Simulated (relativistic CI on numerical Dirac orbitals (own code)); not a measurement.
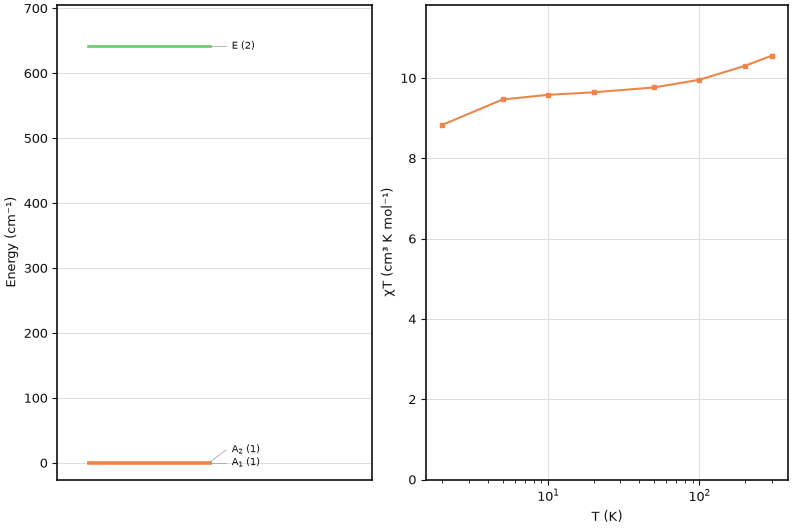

Bk³⁺ (5f⁸) in a field of D3d symmetry with B20 = 5,690, B40 = 1,580, B43 = −1,600, B60 = 1,010, B63 = 960, B66 = 1,650 cm⁻¹ (Wybourne parameters). Labels give the double-group representation and, in brackets, the degeneracy; the lowest 3 of 2004 levels are drawn. Level of the calculation: Dirac CI, KLI exchange-only orbitals, Breit term, model QED, unscaled Slater integrals (radial Dirac CI code). One open-shell configuration in a parametric field without covalency; powder susceptibility by Van Vleck's formula.

> What are the ground level and the first gap?

The free ion's lowest level is ⁷F₆. The ground level is A₁, a singlet, with total spin S = 2.82 and J = 5.99 (from expectation values). The next level lies at 1.4 cm⁻¹ (A₂). The field lowers the ground state by 1,810 cm⁻¹ against the free ion. χT is 8.83 cm³ K mol⁻¹ at 2 K, 9.77 at 50 K and 10.6 at 300 K, an effective moment of 9.19 μB at room temperature.
